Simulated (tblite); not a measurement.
**Geometry relaxation of C₃H₆BF₃Si (part 1 of 2)**

System: C₃H₆BF₃Si.
Method: GFN2-xTB geometry optimisation, gas phase (tblite 0.8.0).

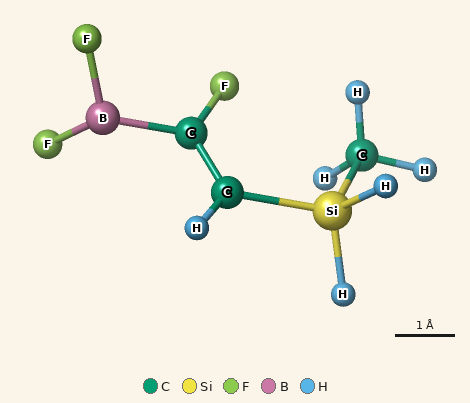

**Figure 1.** The input geometry (ball-and-stick view, seen at a tilt). Bond lengths as drawn: B–C 1.57 Å, B–F 1.47 Å, C–C 1.33 Å, C–F 1.35 Å, C–H 1.08 to 1.12 Å, C–Si 1.87 Å and H–Si 1.45 to 1.46 Å.

## Input file
```
{"job": {"kind": "relax", "xc": "GFN2-xTB", "basis": "xTB"}, "charge": 0, "multiplicity": 1}
C     -1.890200     0.928400    -0.030800
Si    -1.336300    -0.844700    -0.258000
C      0.506900    -1.023000     0.001800
C      1.242000     0.080200     0.029800
F      0.743200     1.331300    -0.084900
B      2.793900    -0.075300     0.245800
F      3.231800     0.265200     1.602200
F      3.613800     0.523400    -0.815300
H     -1.430200     1.579200    -0.769500
H     -2.999100     0.951000    -0.186700
H     -1.664500     1.186200     1.026300
H     -2.035600    -1.687200     0.709500
H     -1.749200    -1.224100    -1.600100
H      0.972800    -1.991000     0.107800
```

The first line tells a small driver script what to run in tblite; the rest is the geometry in Å.

Launched with:
```bash
OMP_NUM_THREADS=1 python <driver script> task.json out
```

## What the program printed
```
step      E/eV     max force
  0    -724.83266    5.395
  1    -725.59811    3.417
  2    -725.87395    4.232
  3    -726.10678    0.895
  4    -726.16186    0.565
  5    -726.21391    0.668
  6    -726.22943    0.585
  7    -726.25899    0.395
  8    -726.26946    0.408
  9    -726.27827    0.244
 10    -726.28462    0.193
 11    -726.29172    0.231
 12    -726.29783    0.277
 13    -726.30362    0.307
 14    -726.30909    0.266
 15    -726.31406    0.185
 16    -726.31843    0.219
 17    -726.32259    0.171
 18    -726.32712    0.241
 19    -726.33247    0.271
 20    -726.33862    0.231
 21    -726.34510    0.215
 22    -726.35091    0.189
 23    -726.35595    0.190
 24    -726.36115    0.182
 25    -726.36704    0.248
 26    -726.37368    0.243
 27    -726.38066    0.309
 28    -726.38671    0.273
 29    -726.39094    0.152
 30    -726.39392    0.118
 31    -726.39651    0.140
 32    -726.39879    0.171
 33    -726.40024    0.142
 34    -726.40170    0.226
 35    -726.40355    0.144
 36    -726.40991    0.216
 37    -726.41432    0.275
 38    -726.42276    0.315
 39    -726.43146    0.246
 40    -726.44204    0.363
 41    -726.44539    0.656
 42    -726.46086    0.339
 43    -726.47069    0.259
 44    -726.48474    0.478
 45    -726.48749    0.389
 46    -726.49953    0.260
 47    -726.50562    0.320
 48    -726.51264    0.186
 49    -726.52361    0.217
 50    -726.53081    0.371
 51    -726.53533    0.255
 52    -726.54180    0.207
 53    -726.54854    0.145
 54    -726.55249    0.171
 55    -726.55419    0.147
 56    -726.55618    0.203
 57    -726.55844    0.171
 58    -726.56060    0.087
 59    -726.56134    0.058
 60    -726.56173    0.055
 61    -726.56205    0.050
 62    -726.56261    0.064
 63    -726.56333    0.056
 64    -726.56406    0.087
 65    -726.56461    0.043
 66    -726.56492    0.033
 67    -726.56507    0.029
 68    -726.56539    0.036
 69    -726.56576    0.049
 70    -726.56620    0.049
 71    -726.56656    0.044
 72    -726.56685    0.044
 73    -726.56712    0.039
 74    -726.56747    0.056
 75    -726.56784    0.057
 76    -726.56817    0.048
 77    -726.56847    0.047
 78    -726.56883    0.057
 79    -726.56924    0.052
 80    -726.56956    0.038
 81    -726.56971    0.029
 82    -726.56978    0.018
 83    -726.56982    0.014
 84    -726.56986    0.013
 85    -726.56990    0.016
 86    -726.56994    0.020
 87    -726.56999    0.022
 88    -726.57009    0.026
 89    -726.57019    0.029
 90    -726.57027    0.019
 91    -726.57031    0.016
 92    -726.57033    0.016
 93    -726.57037    0.021
 94    -726.57047    0.033
 95    -726.57066    0.044
 96    -726.57096    0.049
 97    -726.57125    0.038
 98    -726.57145    0.037
 99    -726.57158    0.036
100    -726.57175    0.038
101    -726.57208    0.059
102    -726.57266    0.066
103    -726.57338    0.096
104    -726.57418    0.085
105    -726.57506    0.101
106    -726.57609    0.076
107    -726.57676    0.161
108    -726.57666    0.080
109    -726.57760    0.061
110    -726.57775    0.088
111    -726.57798    0.065
112    -726.57822    0.054
113    -726.57863    0.054
114    -726.57907    0.046
115    -726.57947    0.052
116    -726.57981    0.051
117    -726.57998    0.046
118    -726.58007    0.062
119    -726.58033    0.032
120    -726.58043    0.024
121    -726.58057    0.030
122    -726.58069    0.029
123    -726.58076    0.020
124    -726.58083    0.022
125    -726.58091    0.026
126    -726.58101    0.026
127    -726.58110    0.026
128    -726.58117    0.028
129    -726.58124    0.021
130    -726.58129    0.022
131    -726.58135    0.018
132    -726.58140    0.019
133    -726.58145    0.022
134    -726.58149    0.018
135    -726.58153    0.015
136    -726.58155    0.009
```

## Trajectory as extended XYZ (Å, eV, eV/Å), 34 of the 137 frames kept, from step=0 to step=136
```
14
Properties=species:S:1:pos:R:3:forces:R:3 step=0 energy=-724.83266
C    -1.8902    0.9284   -0.0308   -1.0600  -0.1440   0.4770
Si   -1.3363   -0.8447   -0.2580   -0.7030  -0.4450  -0.1260
C     0.5069   -1.0230    0.0018   -0.8630   0.2940  -0.1980
C     1.2420    0.0802    0.0298    0.9350  -1.4690   0.1400
F     0.7432    1.3313   -0.0849    0.4530  -0.3300  -0.0240
B     2.7939   -0.0753    0.2458    2.2020   4.8740   0.7090
F     3.2318    0.2652    1.6022   -0.3830  -1.4070  -3.3690
F     3.6138    0.5234   -0.8153   -1.3840  -2.0090   2.7760
H    -1.4302    1.5792   -0.7695   -0.1460   0.1800   0.4590
H    -2.9991    0.9510   -0.1867    0.9200   0.2200   0.2760
H    -1.6645    1.1862    1.0263   -0.2140   0.4260  -0.9450
H    -2.0356   -1.6872    0.7095    0.0290  -0.1790   0.1270
H    -1.7492   -1.2241   -1.6001    0.1270  -0.2620  -0.3020
H     0.9728   -1.9910    0.1078    0.0870   0.2490   0.0000
14
Properties=species:S:1:pos:R:3:forces:R:3 step=4 energy=-726.16186
C    -1.9167    0.9165   -0.0238   -0.0960  -0.0590  -0.0230
Si   -1.3772   -0.8629   -0.2669   -0.1560  -0.1510  -0.0800
C     0.4780   -1.0199   -0.0076   -0.1170  -0.1380  -0.0720
C     1.2789    0.0265    0.0344   -0.2580   0.1100  -0.0270
F     0.7761    1.2988   -0.0865    0.0180  -0.0430  -0.0880
B     2.8070    0.1417    0.2681    0.1220   0.4580   0.0760
F     3.2613    0.2043    1.4969    0.5440  -0.1430  -0.0580
F     3.6097    0.4456   -0.7218    0.4310  -0.1290   0.1970
H    -1.4439    1.5847   -0.7358   -0.0680   0.0720   0.1390
H    -2.9851    0.9694   -0.1722   -0.2410   0.1930   0.0940
H    -1.6764    1.2195    0.9889   -0.0690   0.2970  -0.0370
H    -2.0378   -1.7054    0.7224   -0.0410  -0.2100   0.1190
H    -1.7421   -1.2445   -1.6243    0.0580  -0.2230  -0.2200
H     0.9676   -1.9747    0.1061   -0.1250  -0.0350  -0.0190
14
Properties=species:S:1:pos:R:3:forces:R:3 step=8 energy=-726.26946
C    -1.9480    0.9130   -0.0201   -0.0740   0.0240   0.0060
Si   -1.4125   -0.8867   -0.2804    0.0270   0.1560   0.0300
C     0.4650   -1.0198   -0.0217    0.2120   0.3480   0.0190
C     1.2703    0.0375    0.0384    0.0950  -0.0330   0.0320
F     0.7572    1.3058   -0.1100   -0.0060  -0.1340  -0.0520
B     2.8314    0.1992    0.2835   -0.1300  -0.2410   0.0050
F     3.3583    0.1779    1.4846    0.0830  -0.0450   0.0650
F     3.6840    0.4237   -0.6856    0.0710   0.0170  -0.0500
H    -1.4621    1.5931   -0.7154   -0.1390  -0.0930  -0.0480
H    -3.0213    1.0067   -0.1523   -0.0450   0.0570   0.0390
H    -1.6940    1.2676    0.9767   -0.0800  -0.0630  -0.0050
H    -2.0425   -1.7445    0.7373    0.0480  -0.0340  -0.1100
H    -1.7293   -1.2901   -1.6598    0.0430  -0.0930   0.0890
H     0.9427   -1.9840    0.1026   -0.1050   0.1350  -0.0190
14
Properties=species:S:1:pos:R:3:forces:R:3 step=12 energy=-726.29783
C    -1.9767    0.9170   -0.0167   -0.0630   0.0190  -0.0030
Si   -1.4101   -0.8678   -0.2792    0.0190  -0.0280  -0.0090
C     0.4731   -0.9844   -0.0229   -0.1000  -0.0530   0.0280
C     1.2939    0.0532    0.0448   -0.1170  -0.0280  -0.0390
F     0.7528    1.2994   -0.1290    0.1840   0.2070  -0.0120
B     2.8503    0.1717    0.2901    0.1830   0.1440   0.0210
F     3.3965    0.1573    1.4859   -0.0530  -0.1440   0.0010
F     3.7075    0.4165   -0.6756   -0.0450  -0.0780  -0.0220
H    -1.4954    1.5816   -0.7251   -0.0620   0.0510  -0.0570
H    -3.0480    1.0279   -0.1383   -0.0950  -0.0520   0.0130
H    -1.7152    1.2698    0.9767   -0.0230  -0.0010   0.0270
H    -2.0303   -1.7614    0.7158    0.0760   0.0170  -0.0690
H    -1.7144   -1.3224   -1.6473    0.0510  -0.0060   0.0830
H     0.9153   -1.9590    0.0987    0.0440  -0.0480   0.0370
14
Properties=species:S:1:pos:R:3:forces:R:3 step=16 energy=-726.31843
C    -2.0157    0.9240   -0.0165    0.0090  -0.0060  -0.0230
Si   -1.4080   -0.8487   -0.2787   -0.0190   0.0050   0.0020
C     0.4688   -0.9589   -0.0155    0.1170   0.0740   0.0220
C     1.3057    0.0686    0.0440    0.0760   0.0960   0.0140
F     0.7978    1.3314   -0.1480    0.0300   0.0270   0.0040
B     2.8749    0.1755    0.2979   -0.1480  -0.1530  -0.0520
F     3.4213    0.1010    1.4904   -0.0320  -0.0630  -0.0330
F     3.7262    0.3922   -0.6772    0.0210   0.0050   0.0120
H    -1.5460    1.5822   -0.7422   -0.0650   0.0710   0.0570
H    -3.0915    1.0311   -0.1218    0.0100  -0.1110   0.0020
H    -1.7419    1.2721    0.9775   -0.0190   0.0500  -0.0610
H    -2.0029   -1.7761    0.6852   -0.0220  -0.0460   0.1240
H    -1.6890   -1.3538   -1.6229    0.0050   0.0220  -0.1340
H     0.8996   -1.9409    0.1057    0.0380   0.0300   0.0680
14
Properties=species:S:1:pos:R:3:forces:R:3 step=21 energy=-726.34510
C    -2.0631    0.9235   -0.0258    0.0190  -0.0400   0.0200
Si   -1.3971   -0.8367   -0.2793   -0.0130  -0.0360  -0.0230
C     0.4836   -0.8988    0.0043   -0.1650  -0.0190  -0.0180
C     1.3318    0.1197    0.0425   -0.1230  -0.0390  -0.0360
F     0.8745    1.3945   -0.1708   -0.1630  -0.0200  -0.0340
B     2.8850    0.1263    0.2875    0.1920   0.0840   0.0460
F     3.4238   -0.0201    1.4767    0.0310  -0.1290   0.0140
F     3.7481    0.3541   -0.6741    0.0710  -0.0250  -0.0280
H    -1.6465    1.6201   -0.7486   -0.0230  -0.0620  -0.0350
H    -3.1468    0.9720   -0.1019    0.0490  -0.0740  -0.0250
H    -1.7870    1.2961    0.9576   -0.0150  -0.0150   0.0290
H    -1.9652   -1.7980    0.6898    0.0480   0.1480  -0.0420
H    -1.6474   -1.3700   -1.6326    0.0300   0.1210   0.0760
H     0.9057   -1.8833    0.1525    0.0620   0.1080   0.0550
14
Properties=species:S:1:pos:R:3:forces:R:3 step=25 energy=-726.36704
C    -2.1047    0.9136   -0.0303   -0.0480   0.0560   0.0180
Si   -1.3900   -0.8222   -0.2835    0.0830   0.1380   0.0340
C     0.4769   -0.8366    0.0218    0.2410  -0.0230   0.0530
C     1.3449    0.1666    0.0355    0.0920   0.1270   0.0280
F     0.9047    1.4397   -0.2039   -0.0880   0.0220  -0.0700
B     2.9143    0.0985    0.2842   -0.1620   0.0280  -0.0280
F     3.4368   -0.1771    1.4594   -0.0090  -0.0790  -0.0860
F     3.7909    0.3096   -0.6712   -0.0040   0.0030   0.0710
H    -1.7526    1.6349   -0.7627    0.0490  -0.1130  -0.0710
H    -3.1885    0.8932   -0.0885   -0.0550  -0.0050  -0.0030
H    -1.8364    1.3141    0.9438    0.0030  -0.0600   0.0490
H    -1.9209   -1.7837    0.6907   -0.0610   0.0200   0.0470
H    -1.6010   -1.3539   -1.6325   -0.0300   0.0450  -0.0820
H     0.9248   -1.7972    0.2150   -0.0100  -0.1580   0.0390
14
Properties=species:S:1:pos:R:3:forces:R:3 step=29 energy=-726.39094
C    -2.1317    0.9098   -0.0298    0.0030  -0.0940  -0.0300
Si   -1.3572   -0.7945   -0.2803    0.1010  -0.1040   0.0070
C     0.5125   -0.8043    0.0478   -0.0200  -0.0270   0.0270
C     1.3575    0.2210    0.0338   -0.0280  -0.0260   0.0520
F     0.8856    1.4727   -0.2429    0.0350  -0.0570  -0.0660
B     2.9124    0.0882    0.2767    0.1020   0.0470   0.0360
F     3.4207   -0.3179    1.4231   -0.1070  -0.0480  -0.0970
F     3.8131    0.2835   -0.6606   -0.0450   0.0620   0.0130
H    -1.8102    1.6170   -0.7890   -0.0040   0.0140   0.0660
H    -3.2126    0.8168   -0.0873   -0.0140   0.1270   0.0390
H    -1.8680    1.3099    0.9460   -0.0600   0.0670  -0.0610
H    -1.9021   -1.7417    0.7058    0.0010  -0.0030  -0.0350
H    -1.5762   -1.2988   -1.6452    0.0320   0.0260   0.0480
H     0.9556   -1.7623    0.2798    0.0040   0.0150   0.0030
14
Properties=species:S:1:pos:R:3:forces:R:3 step=33 energy=-726.40024
C    -2.1685    0.8939   -0.0359   -0.0180   0.0790   0.0220
Si   -1.3278   -0.7845   -0.2765   -0.1150   0.0810   0.0220
C     0.5322   -0.7657    0.0750   -0.0040  -0.0130   0.0240
C     1.3768    0.2606    0.0427    0.0350  -0.0300  -0.0160
F     0.9149    1.4996   -0.2894    0.0180  -0.0420  -0.0260
B     2.9264    0.0795    0.2759   -0.0170  -0.1030   0.0470
F     3.4007   -0.4553    1.3852   -0.0700   0.0220  -0.1050
F     3.8329    0.2696   -0.6546    0.0160   0.1320   0.0110
H    -1.8840    1.6173   -0.7947    0.0270  -0.0440  -0.0190
H    -3.2501    0.7843   -0.0704    0.0380   0.0020  -0.0260
H    -1.9168    1.3277    0.9276    0.0160   0.0010   0.0330
H    -1.8743   -1.7326    0.7020   -0.0020  -0.0650   0.0120
H    -1.5360   -1.2778   -1.6419    0.0480  -0.0190  -0.0290
H     0.9728   -1.7171    0.3330    0.0300  -0.0010   0.0490
14
Properties=species:S:1:pos:R:3:forces:R:3 step=37 energy=-726.41432
C    -2.1808    0.9031   -0.0287    0.0350  -0.0510  -0.0290
Si   -1.3350   -0.7731   -0.2650    0.1350  -0.1500   0.0100
C     0.5351   -0.7636    0.0993   -0.0990  -0.0300   0.0190
C     1.3822    0.2615    0.0404   -0.0970  -0.0720  -0.1080
F     0.9197    1.4887   -0.3302    0.0260  -0.0080  -0.0140
B     2.9223    0.0646    0.2610    0.1630  -0.0170   0.1200
F     3.3739   -0.5301    1.3539   -0.0300   0.0540  -0.2680
F     3.8425    0.3272   -0.6427   -0.0660   0.0520   0.1580
H    -1.8915    1.6058   -0.8030    0.0270   0.0480   0.0020
H    -3.2596    0.7860   -0.0719   -0.0200   0.0200  -0.0040
H    -1.9329    1.3447    0.9312    0.0160   0.0290   0.0220
H    -1.8689   -1.7476    0.7037    0.0030   0.0310  -0.0690
H    -1.5004   -1.2631   -1.6471    0.0210   0.0430   0.1210
H     0.9928   -1.7047    0.3772   -0.1150   0.0510   0.0410
14
Properties=species:S:1:pos:R:3:forces:R:3 step=41 energy=-726.44539
C    -2.1598    0.9132   -0.0033   -0.0030  -0.0070  -0.1010
Si   -1.3385   -0.8011   -0.2213   -0.2510   0.2790   0.0470
C     0.5118   -0.8194    0.1634    0.1370   0.0930  -0.0060
C     1.3546    0.1959   -0.0086    0.1980   0.1010  -0.0700
F     0.8619    1.3805   -0.4578   -0.0160   0.1750  -0.1080
B     2.9037    0.0867    0.2236   -0.3950   0.1650  -0.2740
F     3.3339   -0.6506    1.2108    0.3010  -0.3990   0.4250
F     3.8489    0.5837   -0.5363    0.0150   0.1710  -0.0710
H    -1.7988    1.5610   -0.8042   -0.0470   0.0370   0.1830
H    -3.2506    0.8784   -0.0909    0.2750  -0.1600   0.0060
H    -1.9350    1.3999    0.9497    0.0650  -0.1920  -0.2060
H    -1.9035   -1.7956    0.6934   -0.0770  -0.0480   0.0020
H    -1.4207   -1.2081   -1.6320   -0.0830  -0.0430   0.0320
H     0.9914   -1.7249    0.4913   -0.1200  -0.1740   0.1410
14
Properties=species:S:1:pos:R:3:forces:R:3 step=45 energy=-726.48749
C    -2.1701    0.9121   -0.0161    0.0350   0.0230   0.0010
Si   -1.3423   -0.7742   -0.1968    0.1720  -0.2110  -0.0300
C     0.5131   -0.7777    0.1996   -0.1930  -0.0940   0.0210
C     1.3745    0.2068   -0.0533   -0.1280   0.0240   0.2650
F     0.8941    1.3913   -0.5302    0.0980  -0.0890  -0.1210
B     2.8960    0.0555    0.2059    0.1250   0.0390   0.0380
F     3.3481   -0.7870    1.1136   -0.0660  -0.1480   0.0490
F     3.8447    0.6617   -0.4578    0.2150   0.2660  -0.1860
H    -1.8370    1.5849   -0.7963    0.0310   0.0680  -0.1250
H    -3.2459    0.8211   -0.0911   -0.1420  -0.0130  -0.0230
H    -1.9452    1.3939    0.9249    0.0480   0.0140   0.2220
H    -1.9014   -1.8151    0.6809   -0.0430   0.1100  -0.0320
H    -1.3795   -1.1900   -1.6027   -0.1070  -0.0700  -0.0710
H     0.9501   -1.6838    0.5973   -0.0440   0.0820  -0.0100
14
Properties=species:S:1:pos:R:3:forces:R:3 step=49 energy=-726.52361
C    -2.1468    0.9215   -0.0089   -0.0030   0.0020   0.0490
Si   -1.3463   -0.7898   -0.1721   -0.0790   0.0570  -0.1830
C     0.4940   -0.7935    0.2443    0.0540  -0.0130   0.0590
C     1.3660    0.1692   -0.0634    0.0510   0.0480  -0.0180
F     0.8791    1.3047   -0.6458    0.0830  -0.0370  -0.0360
B     2.9045    0.0763    0.1746   -0.0850  -0.0630   0.1890
F     3.3555   -0.8725    0.9818    0.0830   0.0820  -0.1500
F     3.8288    0.8501   -0.3465   -0.0740  -0.0380   0.0330
H    -1.7788    1.5797   -0.7941   -0.0460  -0.0280   0.0620
H    -3.2287    0.8516   -0.1072    0.0840   0.0230   0.0100
H    -1.9259    1.4000    0.9434   -0.0250  -0.0620  -0.0280
H    -1.9455   -1.8375    0.6633   -0.0380   0.0850   0.0240
H    -1.3577   -1.1770   -1.5877   -0.1090  -0.0880  -0.0640
H     0.9012   -1.6834    0.6960    0.1050   0.0340   0.0540
14
Properties=species:S:1:pos:R:3:forces:R:3 step=54 energy=-726.55249
C    -2.1336    0.9162   -0.0088   -0.0380  -0.0080  -0.0310
Si   -1.3465   -0.7934   -0.2100   -0.0150   0.0070   0.0390
C     0.4849   -0.7801    0.2720    0.0380  -0.0130  -0.0890
C     1.3704    0.1685   -0.0478    0.0460  -0.0580  -0.0460
F     0.9220    1.2633   -0.7262   -0.0250   0.0260   0.0210
B     2.9058    0.0861    0.2043    0.0280   0.0810  -0.1480
F     3.4119   -0.9278    0.8746    0.0480  -0.1000   0.1140
F     3.8047    0.9214   -0.2731   -0.1290  -0.0110   0.0670
H    -1.7865    1.6005   -0.7773    0.0360   0.0090   0.0090
H    -3.2114    0.8329   -0.1080   -0.0500   0.0560   0.0320
H    -1.9166    1.3679    0.9549   -0.0060  -0.0330   0.0150
H    -1.9822   -1.7967    0.6576    0.0220   0.0500  -0.0170
H    -1.4076   -1.2149   -1.6128   -0.0060  -0.0390  -0.0390
H     0.8840   -1.6443    0.7784    0.0500   0.0350   0.0730
14
Properties=species:S:1:pos:R:3:forces:R:3 step=58 energy=-726.56060
C    -2.1295    0.9206   -0.0080    0.0130  -0.0120   0.0100
Si   -1.3538   -0.7956   -0.2140    0.0240  -0.0050  -0.0490
C     0.4824   -0.7955    0.2665    0.0070  -0.0280   0.0070
C     1.3729    0.1411   -0.0704   -0.0170   0.0360  -0.0150
F     0.9218    1.2368   -0.7480   -0.0120  -0.0030  -0.0520
B     2.9054    0.0847    0.1931    0.0330   0.0230  -0.0030
F     3.4331   -0.9303    0.8516    0.0180   0.0110   0.0120
F     3.7727    0.9783   -0.2301   -0.0540  -0.0510   0.0450
H    -1.7569    1.6013   -0.7686   -0.0130   0.0210   0.0400
H    -3.2101    0.8660   -0.1068    0.0060   0.0160  -0.0120
H    -1.9076    1.3550    0.9641    0.0030  -0.0180  -0.0290
H    -1.9961   -1.7914    0.6493   -0.0070  -0.0060   0.0450
H    -1.4164   -1.2358   -1.6160    0.0020   0.0180   0.0330
H     0.8814   -1.6356    0.8149   -0.0030  -0.0020  -0.0300
14
Properties=species:S:1:pos:R:3:forces:R:3 step=62 energy=-726.56261
C    -2.1120    0.9185   -0.0075   -0.0060   0.0220  -0.0010
Si   -1.3552   -0.8048   -0.2200   -0.0340   0.0010   0.0310
C     0.4802   -0.8130    0.2642   -0.0020   0.0330  -0.0180
C     1.3657    0.1267   -0.0796    0.0150  -0.0050  -0.0060
F     0.9082    1.2087   -0.7756    0.0010  -0.0160  -0.0380
B     2.8995    0.0961    0.1937   -0.0520  -0.0080   0.0110
F     3.4508   -0.9189    0.8302   -0.0010  -0.0450   0.0460
F     3.7476    1.0197   -0.1945   -0.0020   0.0370  -0.0100
H    -1.7257    1.6069   -0.7528    0.0040   0.0170  -0.0070
H    -3.1926    0.8849   -0.1142    0.0070  -0.0090  -0.0090
H    -1.8898    1.3392    0.9689    0.0020  -0.0050   0.0340
H    -2.0167   -1.7807    0.6557    0.0290  -0.0010   0.0100
H    -1.4347   -1.2398   -1.6190    0.0160  -0.0110  -0.0110
H     0.8740   -1.6439    0.8283    0.0230  -0.0120  -0.0320
```

Cost: the GFN2-xTB geometry optimisation behind this (14 atoms in its input) took 2.5 s of wall time on one thread of Intel Xeon at 2.5 GHz, with a peak memory of 0.18 GiB. The host was shared, so the time is rough.
